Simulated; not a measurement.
BHOF2: molecular dynamics (part 1 of 2)

BHOF2, computed with RKS B3LYP/def2-SVP.

It belongs to a series of runs on one base structure; here: dynamics from the last frame of an earlier run. Figures and captions count atoms from 1; the log counts them from 0 in places.

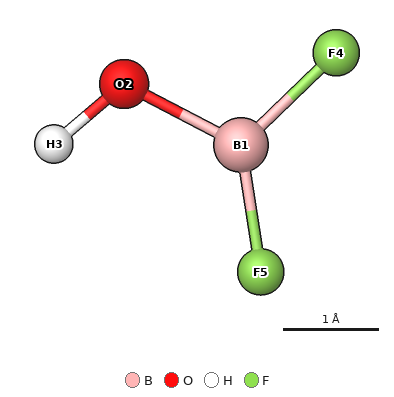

The input geometry (ball-and-stick view, seen on its broad side; atoms are numbered from 1 in the order of the input). Bond lengths as drawn: B–F 1.35 to 1.40 Å, B–O 1.39 Å and H–O 0.97 Å.

Input file:
```yaml
crystal:
  periodic: [false, false, false]
  atoms:
    - { symbol: B, position_ang: [-0.041109, -0.141982, 0.04792] }
    - { symbol: O, position_ang: [-0.055144, -0.498964, 1.39014] }
    - { symbol: H, position_ang: [-0.958396, -0.518825, 1.752325] }
    - { symbol: F, position_ang: [1.288925, -0.07924, -0.373012] }
    - { symbol: F, position_ang: [-1.105475, 0.275307, -0.677724] }
basis:
  gaussian: { orbitals: def2-SVP }
hamiltonian:
  xc: b3lyp
md:
  timestep: 0.25
  n_steps: 100
  ensemble: nve
  temperature: 200.0
  initial_velocities: maxwell_boltzmann
  seed: 923125
```

Command:
```bash
dft run input.yaml --threads 1 --pin off --max-ram 2048MiB --backend cpu --events-out ev --progress --plain --runs-dir out
```

Output:
```
Engine: dft, x86_64-unknown-linux-gnu
Functional definition: B3LYP
  parameter a0 = 0.2
  parameter ax = 0.72
  parameter ac = 0.81
  exchange = (1 - a0 - ax)*slater_x + ax*b88_x + a0*exact_x
  correlation = (1 - ac)*vwn_rpa_c + ac*lyp_c
638 factors; integrals over basis functions are off by at most 3.1e-4 eV
mean field evaluation 1: about -8166.6405 eV, gradient 5.6e1 eV
mean field evaluation 2: about -8158.7645 eV, gradient 8.7e1 eV
mean field evaluation 4: about -8171.5606 eV, gradient 3.2e0 eV
mean field evaluation 8: about -8171.5752 eV, gradient 3.1e-2 eV
mean field -8171.57518819 eV, -300.2998492733 hartree, gradient 1.5e-5 eV, S^2 0.000000; 0 other end points of the search recorded, 0 dependent functions left out
the calculation of the forces begins
reference -8171.57535216 eV, -300.2998552991 hartree; 16, 16 occupied and 45, 45 virtual orbitals, 638 factors
md step     0: t =     0.00 fs  T =   200.0 K  F+E_penalty+E_count = -8171.57518819 eV  E_kin = 0.077556 eV  conserved = -8171.49763219 eV  (23 SCF iters)
these checks for a lower state are left out or cut short: starts, cluster_reference, orbital_swaps, neighbouring_geometries, increment
638 factors; integrals over basis functions are off by at most 3.1e-4 eV
mean field evaluation 16: about -8171.5718 eV, gradient 3.1e-1 eV
mean field -8171.57206609 eV, -300.2997345384 hartree, gradient 9.9e-6 eV, S^2 0.000000; 0 other end points of the search recorded, 0 dependent functions left out
the calculation of the forces begins
reference -8171.57223000 eV, -300.2997405619 hartree; 16, 16 occupied and 45, 45 virtual orbitals, 638 factors
md step     1: t =     0.25 fs  T =   191.9 K  F+E_penalty+E_count = -8171.57206609 eV  E_kin = 0.074429 eV  conserved = -8171.49763691 eV  (22 SCF iters)
[... from here on the SCF iterations and repeated set-up lines of each step are left out, up to the last step ...]
md step     2: t =     0.50 fs  T =   184.0 K  F+E_penalty+E_count = -8171.56898197 eV  E_kin = 0.071346 eV  conserved = -8171.49763632 eV  (22 SCF iters)
md step     3: t =     0.75 fs  T =   176.2 K  F+E_penalty+E_count = -8171.56595019 eV  E_kin = 0.068320 eV  conserved = -8171.49762996 eV  (22 SCF iters)
md step     4: t =     1.00 fs  T =   168.8 K  F+E_penalty+E_count = -8171.56307637 eV  E_kin = 0.065458 eV  conserved = -8171.49761826 eV  (22 SCF iters)
md step     5: t =     1.25 fs  T =   162.3 K  F+E_penalty+E_count = -8171.56055027 eV  E_kin = 0.062948 eV  conserved = -8171.49760246 eV  (20 SCF iters)
md step     6: t =     1.50 fs  T =   157.4 K  F+E_penalty+E_count = -8171.55862456 eV  E_kin = 0.061040 eV  conserved = -8171.49758479 eV  (21 SCF iters)
md step     7: t =     1.75 fs  T =   154.8 K  F+E_penalty+E_count = -8171.55758009 eV  E_kin = 0.060012 eV  conserved = -8171.49756798 eV  (21 SCF iters)
md step     8: t =     2.00 fs  T =   155.1 K  F+E_penalty+E_count = -8171.55768275 eV  E_kin = 0.060128 eV  conserved = -8171.49755488 eV  (21 SCF iters)
md step     9: t =     2.25 fs  T =   158.8 K  F+E_penalty+E_count = -8171.55913879 eV  E_kin = 0.061591 eV  conserved = -8171.49754800 eV  (21 SCF iters)
md step    10: t =     2.50 fs  T =   166.4 K  F+E_penalty+E_count = -8171.56205629 eV  E_kin = 0.064508 eV  conserved = -8171.49754861 eV  (21 SCF iters)
md step    11: t =     2.75 fs  T =   177.6 K  F+E_penalty+E_count = -8171.56642241 eV  E_kin = 0.068865 eV  conserved = -8171.49755747 eV  (21 SCF iters)
md step    12: t =     3.00 fs  T =   192.2 K  F+E_penalty+E_count = -8171.57209771 eV  E_kin = 0.074524 eV  conserved = -8171.49757329 eV  (21 SCF iters)
md step    13: t =     3.25 fs  T =   209.5 K  F+E_penalty+E_count = -8171.57883332 eV  E_kin = 0.081239 eV  conserved = -8171.49759392 eV  (21 SCF iters)
md step    14: t =     3.50 fs  T =   228.7 K  F+E_penalty+E_count = -8171.58630430 eV  E_kin = 0.088688 eV  conserved = -8171.49761652 eV  (21 SCF iters)
md step    15: t =     3.75 fs  T =   248.9 K  F+E_penalty+E_count = -8171.59415402 eV  E_kin = 0.096516 eV  conserved = -8171.49763811 eV  (21 SCF iters)
md step    16: t =     4.00 fs  T =   269.2 K  F+E_penalty+E_count = -8171.60204087 eV  E_kin = 0.104385 eV  conserved = -8171.49765610 eV  (21 SCF iters)
md step    17: t =     4.25 fs  T =   288.9 K  F+E_penalty+E_count = -8171.60967926 eV  E_kin = 0.112011 eV  conserved = -8171.49766856 eV  (22 SCF iters)
md step    18: t =     4.50 fs  T =   307.4 K  F+E_penalty+E_count = -8171.61686941 eV  E_kin = 0.119195 eV  conserved = -8171.49767474 eV  (22 SCF iters)
md step    19: t =     4.75 fs  T =   324.5 K  F+E_penalty+E_count = -8171.62351201 eV  E_kin = 0.125837 eV  conserved = -8171.49767482 eV  (22 SCF iters)
md step    20: t =     5.00 fs  T =   340.2 K  F+E_penalty+E_count = -8171.62960761 eV  E_kin = 0.131938 eV  conserved = -8171.49766929 eV  (22 SCF iters)
md step    21: t =     5.25 fs  T =   354.8 K  F+E_penalty+E_count = -8171.63524473 eV  E_kin = 0.137585 eV  conserved = -8171.49765957 eV  (23 SCF iters)
md step    22: t =     5.50 fs  T =   368.6 K  F+E_penalty+E_count = -8171.64057768 eV  E_kin = 0.142930 eV  conserved = -8171.49764756 eV  (22 SCF iters)
md step    23: t =     5.75 fs  T =   382.1 K  F+E_penalty+E_count = -8171.64579886 eV  E_kin = 0.148164 eV  conserved = -8171.49763499 eV  (21 SCF iters)
md step    24: t =     6.00 fs  T =   395.8 K  F+E_penalty+E_count = -8171.65111016 eV  E_kin = 0.153487 eV  conserved = -8171.49762361 eV  (21 SCF iters)
md step    25: t =     6.25 fs  T =   410.2 K  F+E_penalty+E_count = -8171.65669558 eV  E_kin = 0.159081 eV  conserved = -8171.49761486 eV  (21 SCF iters)
md step    26: t =     6.50 fs  T =   425.7 K  F+E_penalty+E_count = -8171.66269772 eV  E_kin = 0.165088 eV  conserved = -8171.49760984 eV  (21 SCF iters)
md step    27: t =     6.75 fs  T =   442.5 K  F+E_penalty+E_count = -8171.66919974 eV  E_kin = 0.171590 eV  conserved = -8171.49760930 eV  (20 SCF iters)
md step    28: t =     7.00 fs  T =   460.6 K  F+E_penalty+E_count = -8171.67621369 eV  E_kin = 0.178600 eV  conserved = -8171.49761347 eV  (22 SCF iters)
md step    29: t =     7.25 fs  T =   479.8 K  F+E_penalty+E_count = -8171.68367603 eV  E_kin = 0.186054 eV  conserved = -8171.49762221 eV  (22 SCF iters)
md step    30: t =     7.50 fs  T =   499.8 K  F+E_penalty+E_count = -8171.69145035 eV  E_kin = 0.193815 eV  conserved = -8171.49763490 eV  (22 SCF iters)
md step    31: t =     7.75 fs  T =   520.1 K  F+E_penalty+E_count = -8171.69933756 eV  E_kin = 0.201687 eV  conserved = -8171.49765047 eV  (21 SCF iters)
md step    32: t =     8.00 fs  T =   540.1 K  F+E_penalty+E_count = -8171.70709333 eV  E_kin = 0.209426 eV  conserved = -8171.49766750 eV  (22 SCF iters)
md step    33: t =     8.25 fs  T =   559.0 K  F+E_penalty+E_count = -8171.71445169 eV  E_kin = 0.216768 eV  conserved = -8171.49768418 eV  (22 SCF iters)
md step    34: t =     8.50 fs  T =   576.2 K  F+E_penalty+E_count = -8171.72115388 eV  E_kin = 0.223455 eV  conserved = -8171.49769855 eV  (22 SCF iters)
md step    35: t =     8.75 fs  T =   591.2 K  F+E_penalty+E_count = -8171.72697967 eV  E_kin = 0.229271 eV  conserved = -8171.49770865 eV  (22 SCF iters)
md step    36: t =     9.00 fs  T =   603.6 K  F+E_penalty+E_count = -8171.73177824 eV  E_kin = 0.234065 eV  conserved = -8171.49771281 eV  (22 SCF iters)
md step    37: t =     9.25 fs  T =   613.2 K  F+E_penalty+E_count = -8171.73549399 eV  E_kin = 0.237784 eV  conserved = -8171.49770996 eV  (22 SCF iters)
md step    38: t =     9.50 fs  T =   620.2 K  F+E_penalty+E_count = -8171.73818296 eV  E_kin = 0.240483 eV  conserved = -8171.49769989 eV  (21 SCF iters)
md step    39: t =     9.75 fs  T =   624.9 K  F+E_penalty+E_count = -8171.74001503 eV  E_kin = 0.242332 eV  conserved = -8171.49768347 eV  (21 SCF iters)
md step    40: t =    10.00 fs  T =   628.2 K  F+E_penalty+E_count = -8171.74125930 eV  E_kin = 0.243597 eV  conserved = -8171.49766279 eV  (22 SCF iters)
md step    41: t =    10.25 fs  T =   630.8 K  F+E_penalty+E_count = -8171.74225159 eV  E_kin = 0.244611 eV  conserved = -8171.49764058 eV  (21 SCF iters)
md step    42: t =    10.50 fs  T =   633.7 K  F+E_penalty+E_count = -8171.74334867 eV  E_kin = 0.245728 eV  conserved = -8171.49762042 eV  (21 SCF iters)
md step    43: t =    10.75 fs  T =   637.7 K  F+E_penalty+E_count = -8171.74487398 eV  E_kin = 0.247268 eV  conserved = -8171.49760552 eV  (23 SCF iters)
md step    44: t =    11.00 fs  T =   643.3 K  F+E_penalty+E_count = -8171.74706649 eV  E_kin = 0.249468 eV  conserved = -8171.49759842 eV  (21 SCF iters)
md step    45: t =    11.25 fs  T =   651.0 K  F+E_penalty+E_count = -8171.75004146 eV  E_kin = 0.252441 eV  conserved = -8171.49760030 eV  (21 SCF iters)
md step    46: t =    11.50 fs  T =   660.6 K  F+E_penalty+E_count = -8171.75377223 eV  E_kin = 0.256161 eV  conserved = -8171.49761074 eV  (21 SCF iters)
md step    47: t =    11.75 fs  T =   671.7 K  F+E_penalty+E_count = -8171.75809677 eV  E_kin = 0.260469 eV  conserved = -8171.49762781 eV  (21 SCF iters)
md step    48: t =    12.00 fs  T =   683.6 K  F+E_penalty+E_count = -8171.76274779 eV  E_kin = 0.265099 eV  conserved = -8171.49764849 eV  (21 SCF iters)
md step    49: t =    12.25 fs  T =   695.6 K  F+E_penalty+E_count = -8171.76739964 eV  E_kin = 0.269730 eV  conserved = -8171.49766931 eV  (21 SCF iters)
md step    50: t =    12.50 fs  T =   706.7 K  F+E_penalty+E_count = -8171.77172270 eV  E_kin = 0.274036 eV  conserved = -8171.49768704 eV  (21 SCF iters)
md step    51: t =    12.75 fs  T =   716.2 K  F+E_penalty+E_count = -8171.77543446 eV  E_kin = 0.277735 eV  conserved = -8171.49769919 eV  (21 SCF iters)
md step    52: t =    13.00 fs  T =   723.7 K  F+E_penalty+E_count = -8171.77833911 eV  E_kin = 0.280635 eV  conserved = -8171.49770436 eV  (25 SCF iters)
md step    53: t =    13.25 fs  T =   728.9 K  F+E_penalty+E_count = -8171.78035019 eV  E_kin = 0.282648 eV  conserved = -8171.49770236 eV  (25 SCF iters)
md step    54: t =    13.50 fs  T =   731.9 K  F+E_penalty+E_count = -8171.78149496 eV  E_kin = 0.283801 eV  conserved = -8171.49769398 eV  (25 SCF iters)
md step    55: t =    13.75 fs  T =   732.9 K  F+E_penalty+E_count = -8171.78190270 eV  E_kin = 0.284222 eV  conserved = -8171.49768103 eV  (25 SCF iters)
md step    56: t =    14.00 fs  T =   732.7 K  F+E_penalty+E_count = -8171.78177938 eV  E_kin = 0.284114 eV  conserved = -8171.49766508 eV  (24 SCF iters)
md step    57: t =    14.25 fs  T =   731.7 K  F+E_penalty+E_count = -8171.78137727 eV  E_kin = 0.283729 eV  conserved = -8171.49764854 eV  (21 SCF iters)
md step    58: t =    14.50 fs  T =   730.6 K  F+E_penalty+E_count = -8171.78095949 eV  E_kin = 0.283326 eV  conserved = -8171.49763347 eV  (21 SCF iters)
md step    59: t =    14.75 fs  T =   730.2 K  F+E_penalty+E_count = -8171.78076729 eV  E_kin = 0.283146 eV  conserved = -8171.49762160 eV  (21 SCF iters)
md step    60: t =    15.00 fs  T =   730.8 K  F+E_penalty+E_count = -8171.78099164 eV  E_kin = 0.283377 eV  conserved = -8171.49761426 eV  (21 SCF iters)
md step    61: t =    15.25 fs  T =   732.7 K  F+E_penalty+E_count = -8171.78175166 eV  E_kin = 0.284139 eV  conserved = -8171.49761235 eV  (21 SCF iters)
md step    62: t =    15.50 fs  T =   736.2 K  F+E_penalty+E_count = -8171.78308078 eV  E_kin = 0.285465 eV  conserved = -8171.49761613 eV  (21 SCF iters)
md step    63: t =    15.75 fs  T =   740.9 K  F+E_penalty+E_count = -8171.78492193 eV  E_kin = 0.287297 eV  conserved = -8171.49762534 eV  (21 SCF iters)
md step    64: t =    16.00 fs  T =   746.5 K  F+E_penalty+E_count = -8171.78713143 eV  E_kin = 0.289492 eV  conserved = -8171.49763922 eV  (23 SCF iters)
md step    65: t =    16.25 fs  T =   752.6 K  F+E_penalty+E_count = -8171.78949160 eV  E_kin = 0.291835 eV  conserved = -8171.49765649 eV  (25 SCF iters)
md step    66: t =    16.50 fs  T =   758.3 K  F+E_penalty+E_count = -8171.79173127 eV  E_kin = 0.294056 eV  conserved = -8171.49767544 eV  (25 SCF iters)
md step    67: t =    16.75 fs  T =   763.0 K  F+E_penalty+E_count = -8171.79355312 eV  E_kin = 0.295859 eV  conserved = -8171.49769407 eV  (24 SCF iters)
md step    68: t =    17.00 fs  T =   765.8 K  F+E_penalty+E_count = -8171.79466578 eV  E_kin = 0.296956 eV  conserved = -8171.49771024 eV  (24 SCF iters)
md step    69: t =    17.25 fs  T =   766.1 K  F+E_penalty+E_count = -8171.79481790 eV  E_kin = 0.297096 eV  conserved = -8171.49772189 eV  (25 SCF iters)
md step    70: t =    17.50 fs  T =   763.6 K  F+E_penalty+E_count = -8171.79383046 eV  E_kin = 0.296103 eV  conserved = -8171.49772722 eV  (25 SCF iters)
md step    71: t =    17.75 fs  T =   757.9 K  F+E_penalty+E_count = -8171.79162350 eV  E_kin = 0.293898 eV  conserved = -8171.49772540 eV  (25 SCF iters)
md step    72: t =    18.00 fs  T =   749.2 K  F+E_penalty+E_count = -8171.78823140 eV  E_kin = 0.290515 eV  conserved = -8171.49771622 eV  (25 SCF iters)
md step    73: t =    18.25 fs  T =   737.8 K  F+E_penalty+E_count = -8171.78380461 eV  E_kin = 0.286104 eV  conserved = -8171.49770055 eV  (25 SCF iters)
md step    74: t =    18.50 fs  T =   724.4 K  F+E_penalty+E_count = -8171.77859458 eV  E_kin = 0.280914 eV  conserved = -8171.49768038 eV  (25 SCF iters)
md step    75: t =    18.75 fs  T =   709.8 K  F+E_penalty+E_count = -8171.77292270 eV  E_kin = 0.275264 eV  conserved = -8171.49765844 eV  (25 SCF iters)
md step    76: t =    19.00 fs  T =   695.0 K  F+E_penalty+E_count = -8171.76713700 eV  E_kin = 0.269499 eV  conserved = -8171.49763785 eV  (25 SCF iters)
md step    77: t =    19.25 fs  T =   680.6 K  F+E_penalty+E_count = -8171.76156378 eV  E_kin = 0.263942 eV  conserved = -8171.49762152 eV  (21 SCF iters)
md step    78: t =    19.50 fs  T =   667.5 K  F+E_penalty+E_count = -8171.75646238 eV  E_kin = 0.258851 eV  conserved = -8171.49761149 eV  (22 SCF iters)
md step    79: t =    19.75 fs  T =   656.0 K  F+E_penalty+E_count = -8171.75199264 eV  E_kin = 0.254384 eV  conserved = -8171.49760874 eV  (22 SCF iters)
md step    80: t =    20.00 fs  T =   646.2 K  F+E_penalty+E_count = -8171.74820050 eV  E_kin = 0.250588 eV  conserved = -8171.49761279 eV  (22 SCF iters)
md step    81: t =    20.25 fs  T =   638.0 K  F+E_penalty+E_count = -8171.74502522 eV  E_kin = 0.247403 eV  conserved = -8171.49762193 eV  (21 SCF iters)
md step    82: t =    20.50 fs  T =   631.0 K  F+E_penalty+E_count = -8171.74232546 eV  E_kin = 0.244692 eV  conserved = -8171.49763366 eV  (21 SCF iters)
md step    83: t =    20.75 fs  T =   624.8 K  F+E_penalty+E_count = -8171.73991817 eV  E_kin = 0.242273 eV  conserved = -8171.49764520 eV  (22 SCF iters)
md step    84: t =    21.00 fs  T =   618.8 K  F+E_penalty+E_count = -8171.73762205 eV  E_kin = 0.239968 eV  conserved = -8171.49765409 eV  (23 SCF iters)
md step    85: t =    21.25 fs  T =   612.8 K  F+E_penalty+E_count = -8171.73529661 eV  E_kin = 0.237638 eV  conserved = -8171.49765844 eV  (22 SCF iters)
md step    86: t =    21.50 fs  T =   606.6 K  F+E_penalty+E_count = -8171.73287117 eV  E_kin = 0.235214 eV  conserved = -8171.49765742 eV  (22 SCF iters)
md step    87: t =    21.75 fs  T =   600.1 K  F+E_penalty+E_count = -8171.73035895 eV  E_kin = 0.232708 eV  conserved = -8171.49765111 eV  (22 SCF iters)
md step    88: t =    22.00 fs  T =   593.7 K  F+E_penalty+E_count = -8171.72785648 eV  E_kin = 0.230216 eV  conserved = -8171.49764042 eV  (22 SCF iters)
md step    89: t =    22.25 fs  T =   587.7 K  F+E_penalty+E_count = -8171.72553016 eV  E_kin = 0.227903 eV  conserved = -8171.49762682 eV  (22 SCF iters)
md step    90: t =    22.50 fs  T =   582.8 K  F+E_penalty+E_count = -8171.72359345 eV  E_kin = 0.225981 eV  conserved = -8171.49761219 eV  (22 SCF iters)
md step    91: t =    22.75 fs  T =   579.4 K  F+E_penalty+E_count = -8171.72227846 eV  E_kin = 0.224680 eV  conserved = -8171.49759816 eV  (21 SCF iters)
```

Run time: the B3LYP/def2-SVP dynamics run behind this (5 atoms in its input) took 65 s of wall time on one thread of Intel Xeon 6975P-C (Granite Rapids), with a peak memory of 0.12 GiB. The host was shared, so the time is rough. The program was a development build.
